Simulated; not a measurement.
# Simulated STM of Cu(211), part 2 of 3

Aim: Tersoff-Hamann images and vacuum spectra of Cu(211).

Plane-wave DFT, r2SCAN, built-in PAW (the session's first sound run).

So far, work function, upper face (eV): step 2 (relaxing the slab) 4.53.

## 3. Band densities for the images

This step: plane-wave DFT, r2SCAN, built-in PAW; Tersoff-Hamann images.

In the Tersoff-Hamann model the current follows the density of the states between the Fermi level and the bias, at the tip's place. That density is a faint tail, so the mesh is dense, empty bands are added and converged tightly, and narrow windows give the spectrum.

input.yaml

```yaml
crystal:
  lattice:
    - [2.55265548, 0.0, 0.0]
    - [0.0, 6.25270342, 0.0]
    - [0.0, 0.0, 25.8426579714]
  atoms:
    - { symbol: Cu, position: [0.5, 0.0, 0.3289135355] }
    - { symbol: Cu, position: [0.0, 0.66666667, 0.3574279462] }
    - { symbol: Cu, position: [0.5, 0.33333333, 0.385942357] }
    - { symbol: Cu, position: [0.0, 0.0, 0.4144567677] }
    - { symbol: Cu, position: [0.5, 0.6631823462, 0.4415989745] }
    - { symbol: Cu, position: [0.0, 0.3310457879, 0.4701656974] }
    - { symbol: Cu, position: [0.5, -0.0032685115, 0.4975835956] }
    - { symbol: Cu, position: [0.0, 0.6631235676, 0.5261332552] }
    - { symbol: Cu, position: [0.5, 0.33224107, 0.5539223009] }
    - { symbol: Cu, position: [0.0, -0.0063517403, 0.5807109945] }
    - { symbol: Cu, position: [0.5, 0.6646967732, 0.6119013946] }
    - { symbol: Cu, position: [0.0, 0.3357961743, 0.6368575378] }
    - { symbol: Cu, position: [0.5, 0.0107449947, 0.6605481925] }
kpoints:
  mp_grid: { grid: [24, 10, 1] }
hamiltonian:
  xc: r2scan
scf:
  occupations: { method: fermi_dirac, width: 0.05 }
  convergence: { dr2_threshold: 1.0e-09 }
  n_extra_bands: 26
efield:
  axis: 3
  dipole_correction: true
  ramp_position: 0.97
  ramp_width: 0.06
output:
  band_densities:
    - { e_range: [-0.3, 0] }
    - { e_range: [-1.0, 0] }
    - { e_range: [-2.0, 0] }
    - { e_range: [0, 0.3] }
    - { e_range: [0, 1.0] }
    - { e_range: [0, 2.0] }
    - { e_range: [-2.0, -1.8] }
    - { e_range: [-1.8, -1.6] }
    - { e_range: [-1.6, -1.4] }
    - { e_range: [-1.4, -1.2] }
    - { e_range: [-1.2, -1.0] }
    - { e_range: [-1.0, -0.8] }
    - { e_range: [-0.8, -0.6] }
    - { e_range: [-0.6, -0.4] }
    - { e_range: [-0.4, -0.2] }
    - { e_range: [-0.2, 0.0] }
    - { e_range: [0.0, 0.2] }
    - { e_range: [0.2, 0.4] }
    - { e_range: [0.4, 0.6] }
    - { e_range: [0.6, 0.8] }
    - { e_range: [0.8, 1.0] }
    - { e_range: [1.0, 1.2] }
    - { e_range: [1.2, 1.4] }
    - { e_range: [1.4, 1.6] }
    - { e_range: [1.6, 1.8] }
    - { e_range: [1.8, 2.0] }
  band_residual_tolerance: 0.0001
  dos: { projected: true, e_range: [-5, 4] }
  write_potential: true
  write_density: true
  volumetric_format: npy
```

The run is started by

```
> dft run input.yaml --threads 4 --pin off --max-ram 12288MiB --backend cpu --events-out ev --progress --plain --runs-dir out
```

Numbers of over 12 decimals in the logs are rounded to 6 here.

The program printed:

```text
[...]
Crystal: 13 atoms, lattice volume = 412.475 Å³
Basis set: ecut = 500 eV, 10553 PW (Γ), exchange–correlation on 80×192×768 points (64 copies of the dense FFT grid, shifted against one another)
Bands: 150, of which v1, the nominal top of the filled ones, is band 124 counted from 1 (123 counted from 0)
Symmetry: 2 space group operations
[...]
k-points: 78 of 240 (time reversal used)
[...]
SCF iter   1: F=—  HF=-86202.678512 eV  |F-HF|=—  |Δ(HF+E_count)|=         —  Δρ=2.58e-2  dr2=1.58e0  dr2_τ=1.22e-2  ethr=1.77e-3  p=-0.004 e·Å  D=-1.75e-3 V/Å  ΔV_dip=0.05 eV  dr2_dipole=4.17e-3  V_vac-E_F(+/−)=4.78/4.74 eV  ⟨swp⟩=7.1  Hψ=48373  notcnv=0  defer=782
[...]
SCF iter  19: F=-86202.444776 eV  HF=-86202.444776 eV  |F-HF|=3.78e-10  |Δ(HF+E_count)|=  6.98e-10  Δρ=1.92e-7  dr2=8.40e-10  dr2_τ=6.25e-13  ethr=1.00e-12  p=-0.004 e·Å  D=-1.97e-3 V/Å  ΔV_dip=0.05 eV  dr2_dipole=1.37e-10  V_vac-E_F(+/−)=4.55/4.50 eV  ⟨swp⟩=7.4  Hψ=31678  notcnv=0
SCF 1 converged in 19 iterations: F = -86202.444776 eV  dr2 = 8.40e-10
[...]
SCF converged after 19 iterations
[...]
Free energy (F): -86202.444776 eV
[...]
Internal energy: -86202.412858 eV  (E = F + TS)
E sigma→0 (E₀):  -86202.428817 eV
Entropy (-TS):   -0.031918 eV (-2.455 meV/atom)
Fermi energy:    3.352575 eV
Dipole field:    D = -0.001960 V/Å  (p = -0.004469 e·Å, saw-weighted, corrected)
Work function:   Φ+ = 4.5530 eV   Φ− = 4.5023 eV
[...]
--- Band table (eV; the first three rows and the last of 78) ---
  k-point 0: bands = [... 120 lower, 1.7943, 1.8921, 1.9044, 2.1800, 2.2068, 2.7154, 3.2010, 3.4951, ... 22 higher]
  k-point 1: bands = [... 120 lower, 1.7947, 1.8873, 1.9001, 1.9062, 2.4875, 2.6247, 3.0840, 3.9334, ... 22 higher]
  k-point 2: bands = [... 120 lower, 1.7959, 1.8744, 1.8891, 1.9720, 2.1319, 3.0021, 3.2666, 3.4552, ... 22 higher]
  k-point 77: bands = [... 120 lower, 3.3953, 3.6237, 3.6439, 3.9836, 4.2093, 4.7537, 5.3880, 6.2517, ... 22 higher]
--- Band densities, each state counted as filled ---
  window                                       electrons  max residual (eV)  cut levels
  e_range: [-0.3, 0]                            1.358333             1.9e-6           0
  e_range: [-1, 0]                              4.266667             1.9e-6           0
  e_range: [-2, 0]                             35.391667             2.3e-6           0
  e_range: [0, 0.3]                             1.075000             6.8e-6           0
  e_range: [0, 1]                               3.875000             1.1e-5           0
  e_range: [0, 2]                               7.775000             1.6e-5           0
  e_range: [-2, -1.8]                          10.891667             2.3e-6           0
  e_range: [-1.8, -1.6]                        13.041667             2.1e-6           0
  e_range: [-1.6, -1.4]                         5.100000             1.8e-6           0
  e_range: [-1.4, -1.2]                         1.125000             1.7e-6           0
  e_range: [-1.2, -1]                           0.966667             1.5e-6           0
  e_range: [-1, -0.8]                           0.891667             1.8e-6           0
  e_range: [-0.8, -0.6]                         0.858333             1.6e-6           0
  e_range: [-0.6, -0.4]                         0.800000             1.9e-6           0
  e_range: [-0.4, -0.2]                         0.958333             1.3e-6           0
  e_range: [-0.2, 0]                            0.758333             1.9e-6           0
  e_range: [0, 0.2]                             0.675000             5.8e-6           0
  e_range: [0.2, 0.4]                           1.016667             6.8e-6           0
  e_range: [0.4, 0.6]                           0.733333             7.8e-6           0
  e_range: [0.6, 0.8]                           0.725000             1.1e-5           0
  e_range: [0.8, 1]                             0.725000             9.3e-6           0
  e_range: [1, 1.2]                             0.766667             1.2e-5           0
  e_range: [1.2, 1.4]                           0.833333             1.4e-5           0
  e_range: [1.4, 1.6]                           0.658333             1.6e-5           0
  e_range: [1.6, 1.8]                           0.650000             1.4e-5           0
  e_range: [1.8, 2]                             0.991667             1.5e-5           0
```

It took 12 min on 4 threads of Arm Neoverse V1, shared host; peak memory 6.6 GiB.

Numbers from this step:

- energy at zero smearing: -86202.4288 eV
- work function, upper face: 4.553 eV
- work function, lower face: 4.502 eV
- dipole along the normal: -0.004469 e·Å
- decay constant at -0.3 V: 1.148 Å⁻¹
- decay constant at -1 V: 1.188 Å⁻¹
- decay constant at -2 V: 1.241 Å⁻¹
- decay constant at +0.3 V: 1.135 Å⁻¹
- decay constant at +1 V: 1.118 Å⁻¹
- decay constant at +2 V: 1.006 Å⁻¹
- step between the vacuum levels: 0.05066 eV

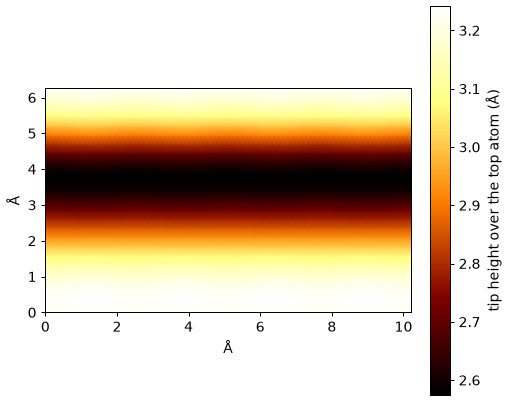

Tip height over the top atom over a1 and a2. Constant current at the density 6.987e-05 e/Å^3, sample bias +0.3 V. The cell is repeated, with its origin at the lower left corner.

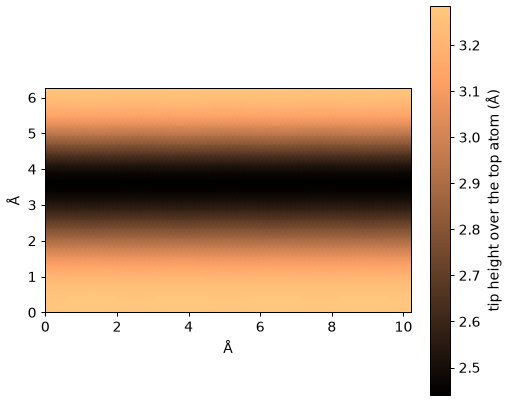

Tip height over the top atom over a1 and a2. Constant current at the density 7.359e-04 e/Å^3, sample bias +2 V. The cell is repeated, with its origin at the lower left corner.

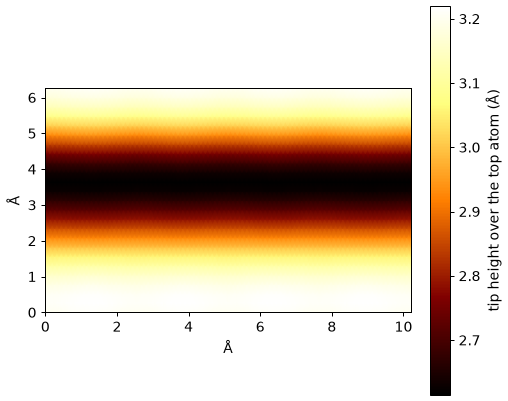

Tip height over the top atom over a1 and a2. Constant current at the density 7.070e-05 e/Å^3, sample bias -0.3 V. The cell is repeated, with its origin at the lower left corner.

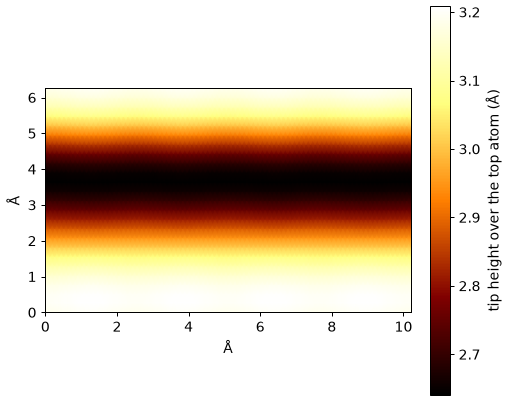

Tip height over the top atom over a1 and a2. Constant current at the density 1.279e-04 e/Å^3, sample bias -1 V. The cell is repeated, with its origin at the lower left corner.

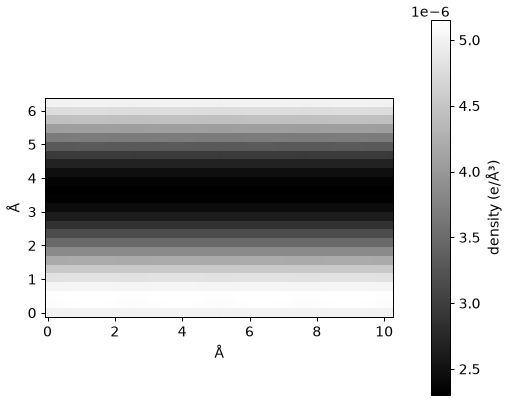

Density over a1 and a2. Constant height 4.5 Å over the top atom, sample bias -1 V. The cell is repeated, with its origin at the lower left corner.

The local density of states 4 A over the top atom by energy, zero at the Fermi level; values in e/(Å³ eV):

```
energy (eV)  mean over the cell  over Cu (atom 13)
      -1.90              5.1e-6             9.2e-6
      -1.70              9.0e-6             1.7e-5
      -1.50              5.7e-6             9.8e-6
      -1.30              5.6e-6             9.3e-6
      -1.10              5.0e-6             8.6e-6
      -0.90              5.4e-6             7.5e-6
      -0.70              6.4e-6             9.5e-6
      -0.50              8.1e-6             1.2e-5
      -0.30              1.4e-5             2.0e-5
      -0.10              2.6e-5             3.8e-5
       0.10              2.0e-5             3.0e-5
       0.30              3.0e-5             4.7e-5
       0.50              2.8e-5             4.5e-5
       0.70              2.7e-5             4.1e-5
       0.90              2.7e-5             4.2e-5
       1.10              4.9e-5             8.1e-5
       1.30              6.8e-5             1.0e-4
       1.50              6.0e-5             9.1e-5
       1.70              4.3e-5             6.3e-5
       1.90              1.4e-4             2.6e-4
```

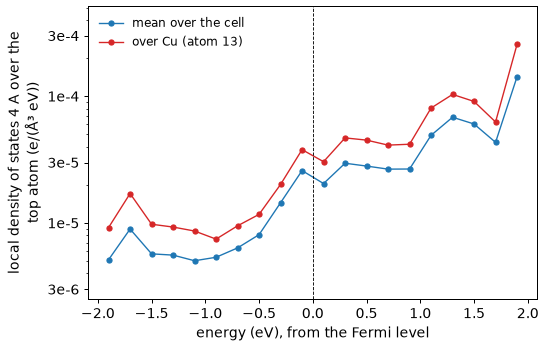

Local density of states 4 A over the top atom, plotted against energy.

States from 0 to 1 eV. Planar mean of the window's density against height over the top atom:

```
height over the top atom (Å)  planar mean of the window's density (e/Å³)
                        1.50                                     0.00491
                        1.75                                     0.00313
                        2.00                                     0.00194
                        2.25                                     0.00118
                        2.50                                      7.0e-4
                        2.75                                      4.1e-4
                        3.00                                      2.4e-4
                        3.25                                      1.4e-4
                        3.50                                      8.0e-5
                        3.75                                      4.6e-5
                        4.00                                      2.6e-5
                        4.25                                      1.5e-5
                        4.50                                      8.5e-6
                        4.75                                      4.9e-6
                        5.00                                      2.8e-6
                        5.25                                      1.6e-6
                        5.50                                      9.0e-7
                        5.75                                      5.1e-7
                        6.00                                      2.9e-7
                        6.25                                      1.7e-7
                        6.50                                      9.6e-8
                        6.75                                      5.5e-8
                        7.00                                      3.2e-8
```

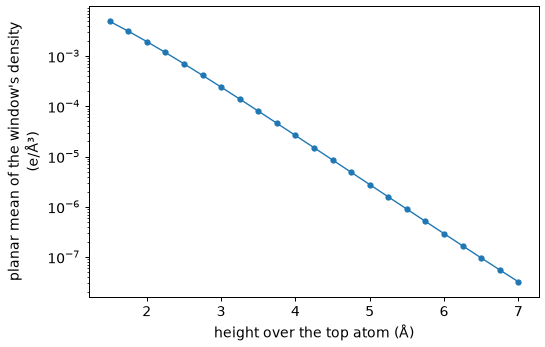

Planar mean of the window's density, plotted against height over the top atom.

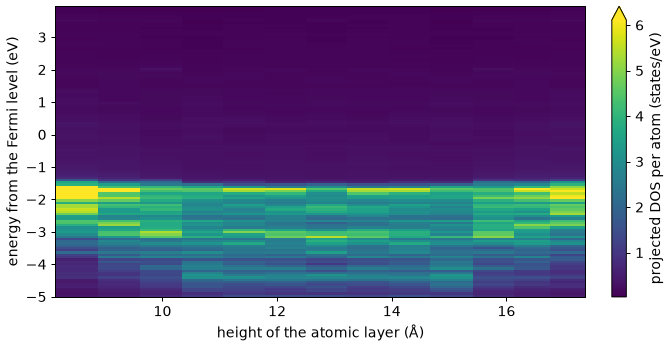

Projected DOS per atom over height of the atomic layer and energy from the Fermi level. Layers: Cu Cu Cu Cu Cu Cu Cu Cu Cu Cu Cu Cu Cu from below.

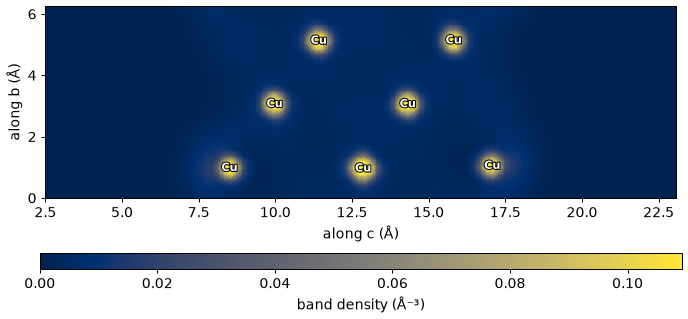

Band density in the cb plane at fractional x = 0.500, with atoms of Cu within 0.2 Å of it. The map starts off the cell's origin, so that atoms lie inside it. The far vacuum is left out of the map.

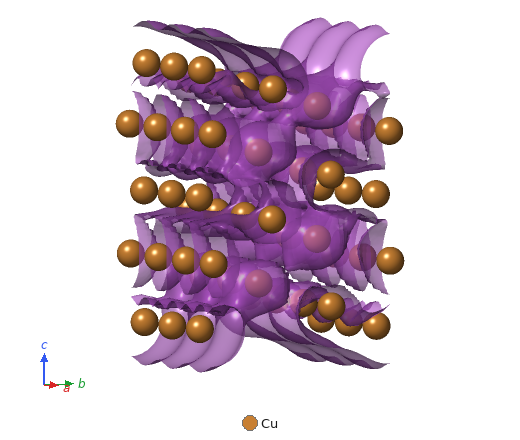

Surface of band density = 0.0048 Å⁻³, which holds about 70 % of the integral of its size. 3×1×1 cells are drawn.

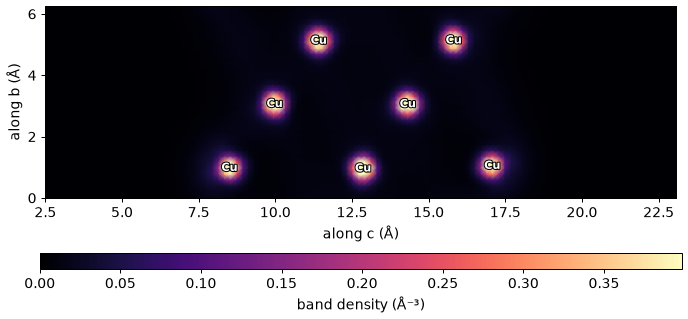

Band density in the cb plane at fractional x = 0.500, with atoms of Cu within 0.2 Å of it. The map starts off the cell's origin, so that atoms lie inside it. The far vacuum is left out of the map.

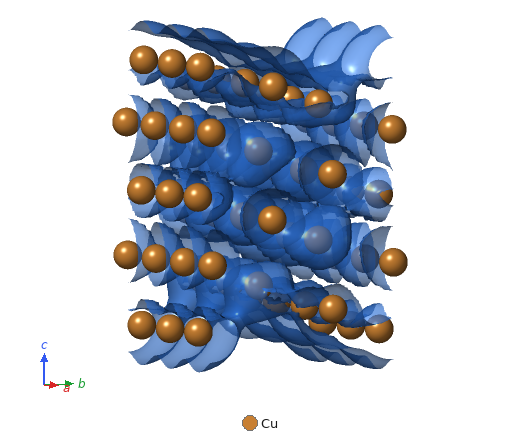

Surface of band density = 0.014 Å⁻³, which holds about 70 % of the integral of its size. 3×1×1 cells are drawn.

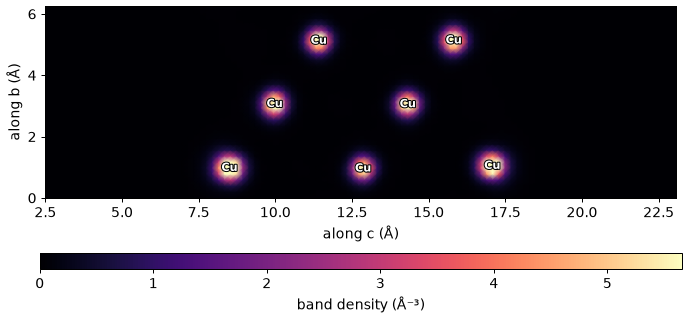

Band density in the cb plane at fractional x = 0.500, with atoms of Cu within 0.2 Å of it. The map starts off the cell's origin, so that atoms lie inside it. The far vacuum is left out of the map.

By hand: a state at energy E under a flat barrier decays with κ = 0.512 √(barrier in eV) Å⁻¹. For the window at +0.3 V the mean barrier is 4.55 − (+0.15) = 4.40 eV, so κ = 1.07 Å⁻¹ for states at the zone centre; the fit gives 1.13 Å⁻¹. It is larger, as for states with momentum along the surface, which decay faster.

Over the biases and setpoints the corrugation runs from 0.35 to 0.84 Å.

## 4. Another functional: hamiltonian.xc = "rpbe"

This step: plane-wave DFT, RPBE, built-in PAW; Tersoff-Hamann images, but for the change named below.

The geometry is kept and the functional is RPBE; other changes against the main runs: but for the change named below files and cutoff 500 → 420.

input.yaml, the sections that differ from step 3:

```yaml
hamiltonian:
  xc: rpbe
output:
  band_densities: [{ e_range: [-1.0, 0] }, { e_range: [0, 1.0] }]
  write_potential: true
  write_density: true
  volumetric_format: npy
# crystal, kpoints, scf, efield: as in step 3
```

The program printed:

```text
[...]
Crystal: 13 atoms, lattice volume = 412.475 Å³
Basis set: ecut = 420 eV, 8123 PW (Γ)
Bands: 150, of which v1, the nominal top of the filled ones, is band 124 counted from 1 (123 counted from 0)
Symmetry: 2 space group operations
[...]
k-points: 78 of 240 (time reversal used)
[...]
SCF iter   1: F=—  HF=-86191.902052 eV  |F-HF|=—  |Δ(HF+E_count)|=         —  Δρ=6.19e-3  dr2=1.30e-1  ethr=1.77e-3  p=-0.004 e·Å  D=-1.75e-3 V/Å  ΔV_dip=0.05 eV  dr2_dipole=8.79e-3  V_vac-E_F(+/−)=4.33/4.29 eV  ⟨swp⟩=7.1  Hψ=48170  notcnv=0  defer=744
[...]
SCF iter  13: F=-86191.901029 eV  HF=-86191.901029 eV  |F-HF|=1.25e-9  |Δ(HF+E_count)|=   1.82e-9  Δρ=2.85e-7  dr2=3.63e-10  ethr=1.00e-12  p=-0.004 e·Å  D=-1.62e-3 V/Å  ΔV_dip=0.04 eV  dr2_dipole=2.12e-14  V_vac-E_F(+/−)=4.38/4.34 eV  ⟨swp⟩=14.5  Hψ=50966  notcnv=0
SCF 1 converged in 13 iterations: F = -86191.901029 eV  dr2 = 3.63e-10
[...]
SCF converged after 13 iterations
Free energy (F): -86191.901029 eV
[...]
Internal energy: -86191.867534 eV  (E = F + TS)
E sigma→0 (E₀):  -86191.884282 eV
Entropy (-TS):   -0.033495 eV (-2.577 meV/atom)
Fermi energy:    3.596392 eV
Dipole field:    D = -0.001623 V/Å  (p = -0.003700 e·Å, saw-weighted, corrected)
Work function:   Φ+ = 4.3779 eV   Φ− = 4.3360 eV
[...]
--- Band table (eV; the first three rows and the last of 78) ---
  k-point 0: bands = [... 120 lower, 2.1353, 2.2289, 2.2392, 2.4819, 2.5075, 2.9811, 3.4485, 3.7277, ... 22 higher]
  k-point 1: bands = [... 120 lower, 2.1356, 2.2194, 2.2240, 2.2351, 2.7694, 2.9062, 3.3271, 4.1442, ... 22 higher]
  k-point 2: bands = [... 120 lower, 2.1364, 2.2109, 2.2245, 2.2802, 2.4323, 3.2532, 3.5119, 3.6893, ... 22 higher]
  k-point 77: bands = [... 120 lower, 3.6433, 3.8628, 3.8784, 4.2109, 4.4203, 4.9467, 5.5469, 6.3789, ... 22 higher]
--- Band densities, each state counted as filled ---
  window                                       electrons  max residual (eV)  cut levels
  e_range: [-1, 0]                              4.383333             1.5e-6           0
  e_range: [0, 1]                               4.050000             4.5e-4           0
```

Wall time 5.3 min (4 threads); peak memory 4.8 GiB; 21 min of CPU time.

This step gave:

- energy at zero smearing: -86191.8843 eV
- work function, upper face: 4.378 eV
- work function, lower face: 4.336 eV
- dipole along the normal: -0.003700 e·Å
- decay constant at -1 V: 1.135 Å⁻¹
- decay constant at +1 V: 1.066 Å⁻¹
- step between the vacuum levels: 0.04195 eV

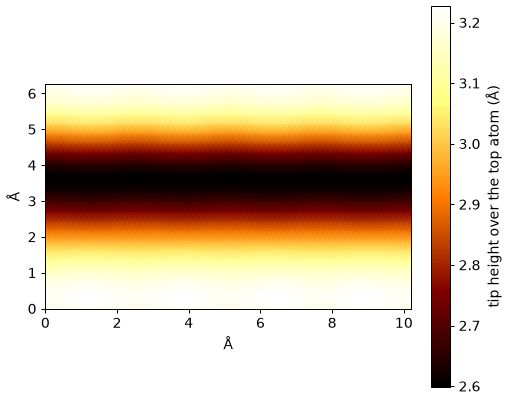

Tip height over the top atom over a1 and a2. Constant current at the density 1.522e-04 e/Å^3, sample bias -1 V. The cell is repeated, with its origin at the lower left corner.

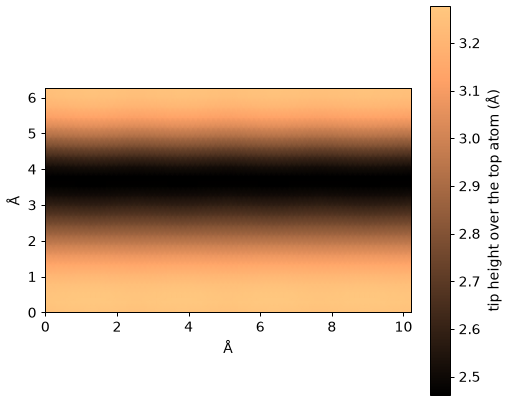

Tip height over the top atom over a1 and a2. Constant current at the density 2.985e-04 e/Å^3, sample bias +1 V. The cell is repeated, with its origin at the lower left corner.

The work function comes to 4.38 eV, -0.18 eV from the first level.

[end of part 2 of 3]

[Logs are printed without paths, hosts, clocks, repeated set-up lines and the standing remarks that a program may print on its own settings, such as how far it seeks lower states.]

[Hosts, paths, dates, database ids (printed as entryN), source tags and the programs' standing remarks are cut or masked in the printed files.]
